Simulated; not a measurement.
## YTlSO (built on the sites of a database entry of YTlS2): from the cell to its phonons

Task: relax YTlSO (built on the sites of a database entry of YTlS2), then find its harmonic phonons.

Method: DFT LDA, scalar-relativistic, plane waves, PAW.

The structure was built from a prototype and need not be the compound's stable phase.

### Step 1. The structure

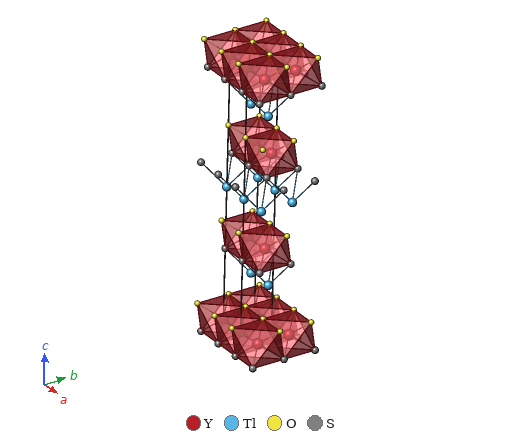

The cell as given, slightly off an axis (yttrium red, thallium blue, oxygen yellow, sulfur grey). 2×1×1 cells are drawn. This picture shows the conventional cell, with its axes. Bonds to atoms that aren't drawn are left out. Some periodic images of atoms are drawn too.

### Step 2. Rough relaxation

The start is far from rest, so a relaxation with loose tolerances brings it close first.

The input, input.yaml:

```yaml
crystal:
  lattice:
    - [1.97072, 1.13779, 7.3422]
    - [-1.97072, 1.13779, 7.3422]
    - [0.0, -2.27559, 7.3422]
  atoms:
    - { symbol: "Y", position: [0.0, 0.0, 0.0] }
    - { symbol: Tl, position: [0.5, 0.5, 0.5] }
    - { symbol: O, position: [0.73286528, 0.73286528, 0.73286528] }
    - { symbol: S, position: [0.26713472, 0.26713472, 0.26713472] }
kpoints:
  mp_grid: { grid: [6, 6, 6] }
hamiltonian:
  xc: lda
scf:
  occupations: { method: gaussian, width: 0.1 }
output:
  forces: true
  stress: true
  eigenvalues: true
relax:
  adjacent_minimum: "off"
  f_tol: 0.05
  max_steps: 80
  cell: { stress_tol: 0.5 }
```

The run is started by

```console
> dft run input.yaml --threads 8 --pin off --max-ram 14336MiB --backend cpu --events-out ev --progress --plain --runs-dir out
```

Numbers of over 12 decimals in the logs are rounded to 6 here.

Log:

```text
The last accepted step is kept in <dir> (removed where the run ends without a failure and the disk answers)
[...]
cell:  # Å, volume = 81.9761 Å³
    - [1.821410, 1.051590, 7.133148]
    - [-1.821410, 1.051590, 7.133148]
    - [0, -2.103185, 7.133147]
  atoms:
    - { symbol: Y, position: [0.015043, 0.015043, 0.015043] }
    - { symbol: Tl, position: [0.509467, 0.509467, 0.509467] }
    - { symbol: O, position: [0.712211, 0.712211, 0.712211] }
    - { symbol: S, position: [0.263279, 0.263279, 0.263279] }
[key lines of the parts left out:]
SCF converged after 5 iterations
Free energy (F): -16322.344061 eV
Fermi energy:    8.933866 eV
P = ⅓ Tr σ = -0.0142 GPa (-0.142 kbar)
```

Wall time 8.4 s (8 threads of Arm Neoverse V2, shared host); peak memory 0.61 GiB; 56 s of CPU time.

The steps of the relaxation:

| step | energy less that of the first step (eV) | largest force component (eV/Å) | pressure (GPa) | volume (Å³) |
| --- | --- | --- | --- | --- |
| 1 | 0.0000 | 3.0953 | -10.64 | 98.78 |
| 2 | -1.1439 | 1.4669 | -9.82 | 92.67 |
| 3 | -1.9219 | 0.6735 | -2.24 | 81.37 |
| 4 | -1.8783 | 0.9847 | 5.32 | 76.05 |
| 5 | -1.9967 | 0.3112 | -0.18 | 80.11 |
| 6 | -2.0112 | 0.1094 | 0.01 | 80.46 |
| 7 | -2.0115 | 0.2184 | 0.85 | 82.09 |
| 8 | -2.0189 | 0.0131 | 0.17 | 81.98 |
| 9* | -2.0101 | 0.0124 | -0.01 | 81.98 |

Relaxation steps marked * repeat the geometry before them on a plane-wave basis chosen anew for their cell, so energy and pressure can jump there. Relaxation step 4 was tried and not accepted.

Forces are held to the 6 operations that the run works with; a distortion that breaks them can't arise in this run.

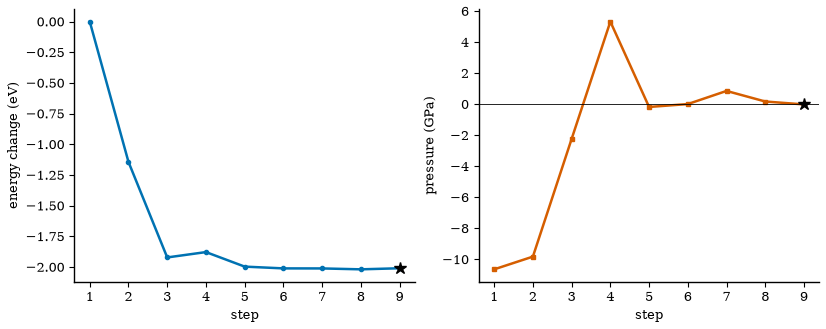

Energy and pressure along the relaxation. Stars mark steps on a basis chosen anew.

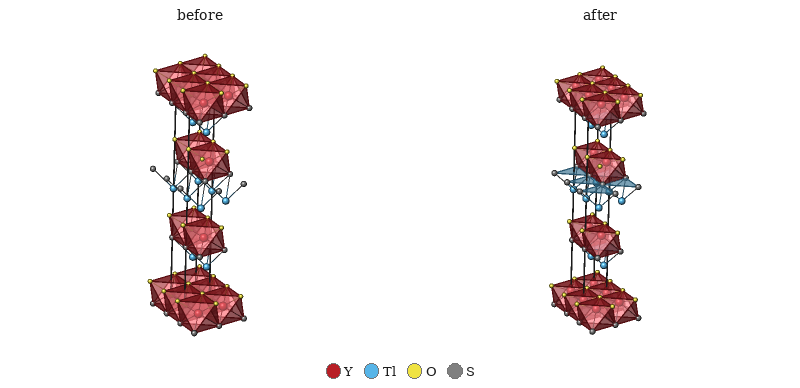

Before and after, at one scale. Bonds to atoms that aren't drawn are left out.

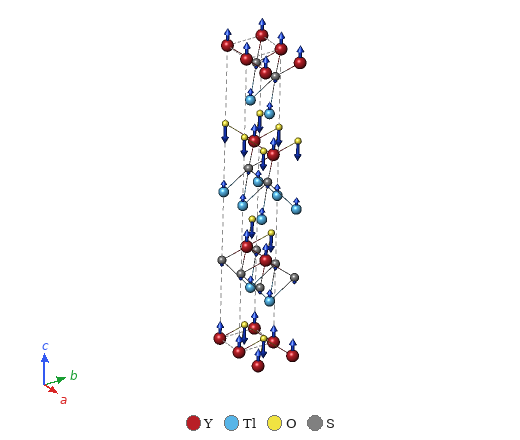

Displacements in the relaxation, exaggerated, measured against the changing cell; the longest in the cell stands for 0.44 Å. Bonds to atoms that aren't drawn are left out. 2×1×1 conventional cells are drawn. Some periodic images of atoms are drawn too.

| conventional cell, symmetrised | before | after | change |
| --- | --- | --- | --- |
| a (Å) | 3.941 | 3.643 | -7.6 % |
| b (Å) | 3.941 | 3.643 | -7.6 % |
| c (Å) | 22.027 | 21.399 | -2.8 % |
| volume (Å³/atom) | 24.69 | 20.49 | -17.0 % |

The atoms that moved most (Å, as changes of fractional coordinates times the final cell):

| atom | dx | dy | dz | length |
| --- | --- | --- | --- | --- |
| O3 | 0.000 | 0.000 | -0.442 | 0.442 |
| Y1 | 0.000 | 0.000 | 0.322 | 0.322 |
| Tl2 | 0.000 | 0.000 | 0.203 | 0.203 |
| S4 | 0.000 | 0.000 | -0.083 | 0.083 |

Final coordinates:

```xyz
4
Lattice="1.8214 1.0516 7.1331 -1.8214 1.0516 7.1331 0.0000 -2.1032 7.1331" Properties=species:S:1:pos:R:3 pbc="T T T"
Y     0.0000    0.0000    0.3219
Tl    0.0000    0.0000   10.9023
O     0.0000    0.0000   15.2409
S     0.0000    0.0000    5.6340
```

This step gave:

```yaml
pressure: -0.01425 GPa
gap_on_the_k_mesh: 1.548 eV
volume_per_atom: 20.49 Å³
direct_gap_on_mesh: 2.590 eV
```

In this step the volume went from 24.69 to 20.49 Å³/atom.

### Step 3. Relaxation

Harmonic phonons are second derivatives at a point where the forces vanish, and they are wanted at zero stress, so atoms and cell are relaxed first.

The input, input.yaml:

```yaml
crystal:
  lattice:
    - [1.8214103183, 1.0515901183, 7.1331481871]
    - [-1.8214103183, 1.0515901183, 7.1331481871]
    - [0.0, -2.1031850943, 7.1331474709]
  atoms:
    - { symbol: "Y", position: [0.0150434561, 0.0150434561, 0.0150434561] }
    - { symbol: Tl, position: [0.5094666759, 0.5094666759, 0.5094666759] }
    - { symbol: O, position: [0.7122110713, 0.7122110713, 0.7122110713] }
    - { symbol: S, position: [0.2632787967, 0.2632787967, 0.2632787967] }
kpoints:
  mp_grid: { grid: [9, 9, 9] }
hamiltonian:
  xc: lda
scf:
  occupations: { method: gaussian, width: 0.02 }
output:
  forces: true
  stress: true
  eigenvalues: true
  write_density: true
  write_potential: true
  elf: true
  volumetric_format: npy
relax:
  adjacent_minimum: "off"
  f_tol: 0.005
  max_steps: 80
  cell: { stress_tol: 0.05 }
```

Log:

```text
[...]
Crystal: 4 atoms, lattice volume = 81.976 Å³
Basis set: ecut = 420 eV, 1583 PW (Γ), FFT grids on a1−a2, a2, −a2+a3
Bands: 22, of which v1, the nominal top of the filled ones, is band 18 counted from 1 (17 counted from 0)
Symmetry: 6 space group operations
[...]
k-points: 85 of 729 (time reversal used)
[...]
SCF iter   1: F=—  HF=-16322.363644 eV  |F-HF|=—  |Δ(HF+E_count)|=         —  Δρ=9.86e-3  dr2=7.83e-2  ethr=1.77e-3  ⟨swp⟩=6.1  Hψ=8906  notcnv=0
[...]
SCF iter   7: F=-16322.345260 eV  HF=-16322.345260 eV  |F-HF|=8.01e-9  |Δ(HF+E_count)|=   1.19e-7  Δρ=5.41e-6  dr2=3.33e-8  ethr=2.78e-10  ⟨swp⟩=8.4  Hψ=12147  notcnv=0
SCF 1 converged in 7 iterations: F = -16322.345260 eV  dr2 = 3.33e-8
[...]
relax step   1: F+E_penalty+E_count = -16322.34526028 eV  Δ(F+E_penalty+E_count) = +0.000e0 eV  max|allowed force component| = 1.403e-2 eV/Å  Δτ_max = 0.0000 Å  P = -0.018 GPa  Ω = 81.976 Å³  (7 SCF iters, dr2 threshold 1.00e-7 eV, accepted)
Crystal: 4 atoms, lattice volume = 81.894 Å³
Basis set: ecut = 420 eV, 1571 PW (Γ), FFT grids on a1−a2, a2, −a2+a3
[...]
SCF iter   6: F=-16322.345420 eV  HF=-16322.345420 eV  |F-HF|=9.28e-11  |Δ(HF+E_count)|=   9.67e-9  Δρ=1.83e-6  dr2=2.21e-9  ethr=1.42e-10  ⟨swp⟩=7.0  Hψ=10294  notcnv=0
SCF 2 converged in 6 iterations: F = -16322.345420 eV  dr2 = 2.21e-9
relax step   2: F+E_penalty+E_count = -16322.34541985 eV  Δ(F+E_penalty+E_count) = -1.596e-4 eV  max|allowed force component| = 2.624e-2 eV/Å  Δτ_max = 0.0061 Å  P = +0.016 GPa  Ω = 81.894 Å³  energy of the carried Pulay correction = +1.086e-4 eV  (6 SCF iters, dr2 threshold 5.10e-8 eV, accepted)
Crystal: 4 atoms, lattice volume = 81.982 Å³
[...]
SCF iter   5: F=-16322.345411 eV  HF=-16322.345411 eV  |F-HF|=2.82e-9  |Δ(HF+E_count)|=   2.43e-8  Δρ=2.73e-6  dr2=8.35e-9  ethr=1.20e-10  ⟨swp⟩=7.0  Hψ=10377  notcnv=0
SCF 3 converged in 5 iterations: F = -16322.345411 eV  dr2 = 8.35e-9
relax step   3: F+E_penalty+E_count = -16322.34541128 eV  Δ(F+E_penalty+E_count) = +8.572e-6 eV  max|allowed force component| = 4.774e-3 eV/Å  Δτ_max = 0.0040 Å  P = +0.009 GPa  Ω = 81.982 Å³  energy of the carried Pulay correction = -7.147e-6 eV  (5 SCF iters, dr2 threshold 4.30e-8 eV, accepted)
[...]
SCF iter   5: F=-16322.345429 eV  HF=-16322.345429 eV  |F-HF|=0.00e0  |Δ(HF+E_count)|=  7.28e-12  Δρ=1.15e-7  dr2=1.34e-11  ethr=1.00e-12  ⟨swp⟩=5.8  Hψ=8160  notcnv=0
SCF 4 converged in 5 iterations: F = -16322.345429 eV  dr2 = 1.34e-11
relax step   4: F+E_penalty+E_count = -16322.34542879 eV  Δ(F+E_penalty+E_count) = -1.750e-5 eV  max|allowed force component| = 4.752e-3 eV/Å  Δτ_max = 0.0000 Å  P = +0.009 GPa  Ω = 81.982 Å³  stress off target by 1.92e-2 GPa  SCF on the basis re-selected at this cell (its energy is not comparable with the rows above)  (5 SCF iters)
basis re-selected at this cell: Δ(F+E_penalty+E_count) = -1.750e-5 eV, ΔP = +0.000 GPa vs the last step (what re-selecting the basis moved, of the pressure what is left beyond the Pulay correction that the steps carried, after the strain that the cell walked since its last selection, with what the two solves' SCF thresholds leave and, on support functions, any second-order correction that the steps lacked; it is no m [...]
SCF converged after 5 iterations
Free energy (F): -16322.345429 eV
[...]
Internal energy: -16322.345429 eV  (E = F + TS)
E sigma→0 (E₀):  -16322.345429 eV
Fermi energy:    8.983657 eV
[...]
--- Forces (eV/Å), atoms counted from 1 ---
  atom   1  Y      0.00000000     0.00000000    -0.00464231
  atom   2  Tl     0.00000000     0.00000000    -0.00072263
  atom   3  O     -0.00000000    -0.00000000     0.00061486
  atom   4  S      0.00000000    -0.00000000     0.00475234
  max |Σ_I F_I| component: 2.26e-6 eV/Å
--- Stress (GPa, compression-positive) ---
        0.003834      -0.000000       0.000000
       -0.000000       0.003834      -0.000000
        0.000000      -0.000000       0.019182
  P = ⅓ Tr σ = 0.0089 GPa (0.089 kbar)
--- Band table (eV; the first three rows and the last of 85) ---
  k-point 0: bands = [... 14 lower, 5.8669, 6.5304, 8.1411, 8.1411, 12.1920, 12.7350, 12.7684, 12.7684]
  k-point 1: bands = [... 14 lower, 5.8183, 6.8105, 7.7082, 7.9810, 12.0924, 12.4014, 12.9473, 13.2170]
  k-point 2: bands = [... 14 lower, 5.4958, 6.7780, 7.5238, 7.6366, 11.4727, 12.1318, 13.2848, 13.4790]
  k-point 84: bands = [... 14 lower, 5.1204, 7.4752, 7.9985, 8.0634, 11.6093, 12.1513, 12.8718, 13.0986]
--- Relaxed structure (3 steps of the walk, 3 accepted, 1 SCFs on fresh bases) ---
[...]
cell:  # Å, volume = 81.9815 Å³
    - [1.819585, 1.050536, 7.147934]
    - [-1.819585, 1.050536, 7.147934]
    - [3.606618691727837e-19, -2.101078, 7.147933]
  atoms:
    - { symbol: Y, position: [0.014953, 0.014953, 0.014953] }
    - { symbol: Tl, position: [0.509452, 0.509452, 0.509452] }
    - { symbol: O, position: [0.712308, 0.712308, 0.712308] }
    - { symbol: S, position: [0.263287, 0.263287, 0.263287] }
```

Run time: 7.4 s. Hardware: 8 threads; peak memory 0.54 GiB; 54 s of CPU time.

Step by step:

| step | energy less that of the first step (eV) | largest force component (eV/Å) | pressure (GPa) | volume (Å³) |
| --- | --- | --- | --- | --- |
| 1 | 0.0000 | 0.0140 | -0.02 | 81.98 |
| 2 | -0.0002 | 0.0262 | 0.02 | 81.89 |
| 3 | -0.0002 | 0.0048 | 0.01 | 81.98 |
| 4* | -0.0002 | 0.0048 | 0.01 | 81.98 |

Relaxation steps marked * repeat the geometry before them on a plane-wave basis chosen anew for their cell, so energy and pressure can jump there.

The run keeps the 6 symmetry operations that it works with, so distortions that break them were not tested.

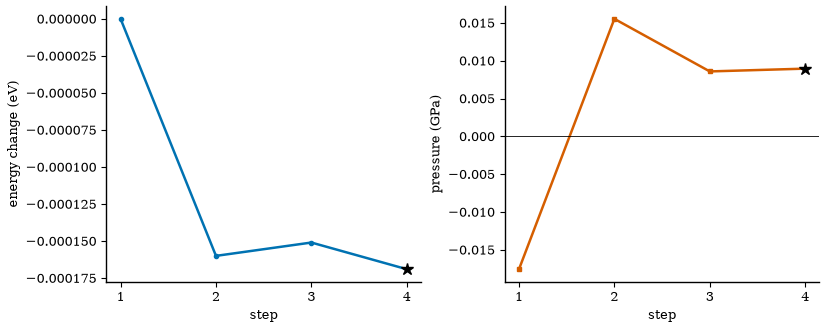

Energy and pressure along the relaxation. Stars mark steps on a basis chosen anew.

| conventional cell, symmetrised | before | after | change |
| --- | --- | --- | --- |
| a (Å) | 3.643 | 3.639 | -0.1 % |
| b (Å) | 3.643 | 3.639 | -0.1 % |
| c (Å) | 21.399 | 21.444 | +0.2 % |
| volume (Å³/atom) | 20.49 | 20.50 | +0.0 % |

The relaxed structure:

```cif
data_structure
_symmetry_space_group_name_H-M 'P 1'
_symmetry_Int_Tables_number 1
_cell_length_a 7.4503
_cell_length_b 7.4503
_cell_length_c 7.4503
_cell_angle_alpha 28.273
_cell_angle_beta 28.273
_cell_angle_gamma 28.273
_cell_volume 81.98
loop_
_atom_site_label
_atom_site_type_symbol
_atom_site_fract_x
_atom_site_fract_y
_atom_site_fract_z
_atom_site_occupancy
Y1 Y 0.01495 0.01495 0.01495 1
Tl2 Tl 0.50945 0.50945 0.50945 1
O3 O 0.71231 0.71231 0.71231 1
S4 S 0.26329 0.26329 0.26329 1
```

Numbers from this step:

```yaml
pressure: 0.008950 GPa
gap_on_the_k_mesh: 1.635 eV
volume_per_atom: 20.50 Å³
direct_gap_on_mesh: 2.624 eV
```

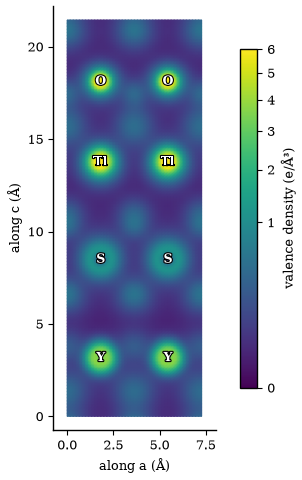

Valence density in the ac plane of the conventional cell at fractional y = 0.000, with atoms of Y and Tl and O and S within 0.2 Å of it. It is the smooth field of the valence electrons, not physical close to the nuclei. The map starts off the cell's origin, so that atoms lie inside it. The colour scale is stretched toward low values.

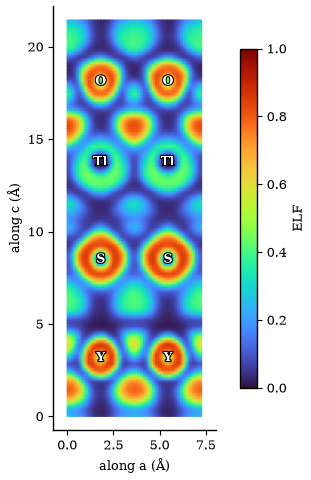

ELF in the ac plane of the conventional cell at fractional y = 0.000, with atoms of Y and Tl and O and S within 0.2 Å of it. It is the smooth field of the valence electrons, not physical close to the nuclei. The map starts off the cell's origin, so that atoms lie inside it.

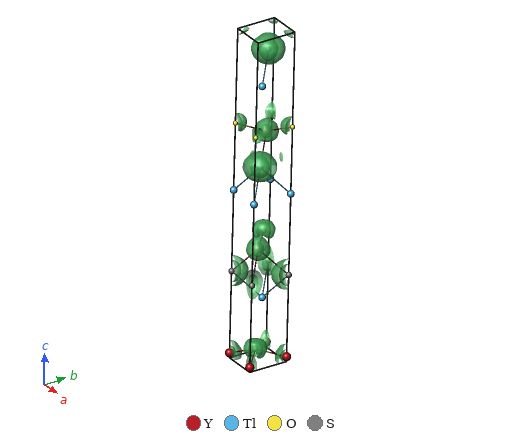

Surface of ELF = 0.79. Bonds to atoms that aren't drawn are left out.

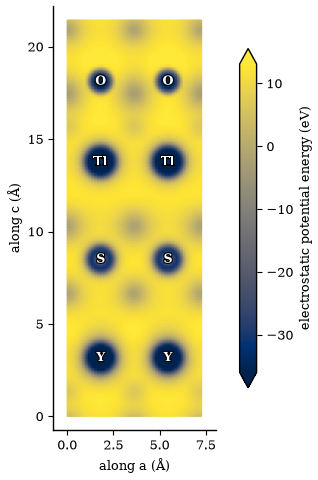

Electrostatic potential energy in the ac plane of the conventional cell at fractional y = 0.000, with atoms of Y and Tl and O and S within 0.2 Å of it. With pseudopotentials it is smooth inside the atoms' cores, unlike the true potential. The map starts off the cell's origin, so that atoms lie inside it.

In this step the volume went from 20.49 to 20.50 Å³/atom.

### Step 4. Relaxing to small forces for the phonons

Phonons need a cell at rest on their own settings, so the relaxation is repeated with tight tolerances on forces and stress on the k mesh and occupations of the first response run.

The input, input.yaml:

```yaml
crystal:
  lattice:
    - [1.8195851609, 1.0505363598, 7.1479341613]
    - [-1.8195851609, 1.0505363598, 7.1479341613]
    - [0.0, -2.1010775876, 7.1479334459]
  atoms:
    - { symbol: "Y", position: [0.0149528489, 0.0149528489, 0.0149528489] }
    - { symbol: Tl, position: [0.5094516571, 0.5094516571, 0.5094516571] }
    - { symbol: O, position: [0.7123082288, 0.7123082288, 0.7123082288] }
    - { symbol: S, position: [0.2632872652, 0.2632872652, 0.2632872652] }
kpoints:
  mp_grid: { grid: [9, 9, 9] }
hamiltonian:
  xc: lda
scf:
  occupations: { method: fixed }
output:
  forces: true
  stress: true
  eigenvalues: true
relax:
  adjacent_minimum: "off"
  f_tol: 0.001
  max_steps: 60
  cell: { stress_tol: 0.01 }
```

Log:

```text
[...]
Crystal: 4 atoms, lattice volume = 81.982 Å³
Basis set: ecut = 420 eV, 1571 PW (Γ), FFT grids on a1−a3, a2−a3, a3
Bands: 22, of which v1, the nominal top of the filled ones, is band 18 counted from 1 (17 counted from 0)
Symmetry: 6 space group operations
[...]
k-points: 85 of 729 (time reversal used)
[...]
cell:  # Å, volume = 82.0186 Å³
    - [1.819508, 1.050492, 7.151774]
    - [-1.819508, 1.050492, 7.151774]
    - [-1.3089294534074027e-19, -2.100989, 7.151773]
  atoms:
    - { symbol: Y, position: [0.014911, 0.014911, 0.014911] }
    - { symbol: Tl, position: [0.509494, 0.509494, 0.509494] }
    - { symbol: O, position: [0.712279, 0.712279, 0.712279] }
    - { symbol: S, position: [0.263316, 0.263316, 0.263316] }
[key lines of the parts left out:]
SCF converged after 5 iterations
Free energy (F): -16322.345433 eV
Fermi energy:    8.159928 eV
P = ⅓ Tr σ = 0.0014 GPa (0.014 kbar)
```

Elapsed: 7.9 s, on 8 threads; peak memory 0.53 GiB.

Little changed from the start: no atom moved by 0.005 Å and no cell edge by 0.1 %.

Numbers from this step:

* pressure: 0.001379 GPa
* gap on the k-mesh: 1.634 eV

The largest force component left is 0.81 meV/Å and the pressure is 0.001 GPa, within the tolerances set. The cell now holds 20.50 Å³/atom.

(Continued in part 2 of 3.)

[Logs are printed without paths, hosts, clocks, repeated set-up lines and the standing remarks that a program may print on its own settings, such as how far it seeks lower states.]

[Hosts, paths, dates, database ids (printed as entryN), source tags and the programs' standing remarks are cut or masked in the printed files.]
